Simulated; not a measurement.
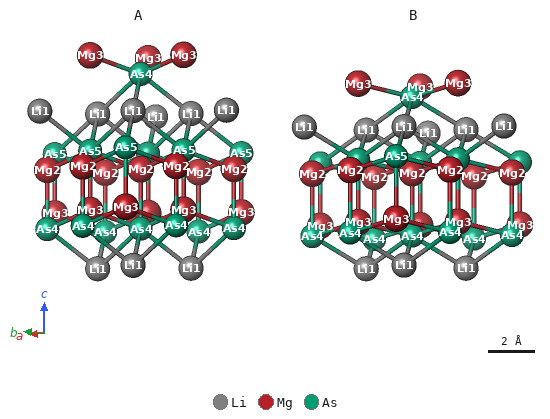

Two geometries of crystalline LiMg2As2 (a generated structure, set up in P-3m1), drawn at one scale. One is the start of a relaxation, the other its converged end. The picture is a ball-and-stick view of the atoms within 5.8 Å of the atom that moves most (axes of the cell of the calculation, reduced to other axes), seen from a free direction. Lengths and directions refer to the drawn axes.

The calculation used DFT, PAW plane waves, r2SCAN. (plane-wave cutoff 500 eV; k-point mesh 8 × 8 × 5; occupations fermi dirac; smearing width 0.1 eV; no spin polarisation; cell and atoms relaxed; force threshold 0.03 eV/Å; at most 60 steps)

Which geometry has the lower energy?

Answer. Structure B is the relaxed one. The start is a swapped structure. The largest moves relative to the cell, 0.28 Å, are those of Mg2 and Mg3. Mg2 goes along +c. Largest moves by element: Mg 0.28 Å, As 0.13 Å. Li stays in place. The drawn cell changes as follows: a = b 4.144 → 4.431 Å (+6.9 %), c 6.808 → 6.099 Å (−10.4 %); the volume changes by +2.4 %. Near-neighbour distances that change, for instance: Mg2–As4 2.611 → 2.747 Å, Mg2–As5 2.518 → 2.618 Å, Li1–As4 2.939 → 2.916 Å. Bond angles that change, for instance: As4–Li1–As5 90.3° → 81.1°, As4–Li1–As4 89.7° → 98.9°, As4–Mg2–As5 108.1° → 102.2°. The space group stays P-3m1 (No. 164). The energy falls by 87.3 meV per atom in 5 accepted moves (6 points after the start). The largest force component goes from 0.86 to 0.0037 eV/Å. The pressure goes from 5.93 to 0.00 GPa. At 1 point the geometry stayed and the basis and grid were re-selected for the new cell (energy shift of 0.1 meV per atom at most each time).

Cost: the run behind this (5 atoms in its input) needed 1.7 min of wall time on 2 threads (processor not recorded). Command: `dft run input.yaml --threads 2 --pin off --max-ram 2560MiB --backend cpu --events-out ev --progress --plain --runs-dir out`. The program was a development build.
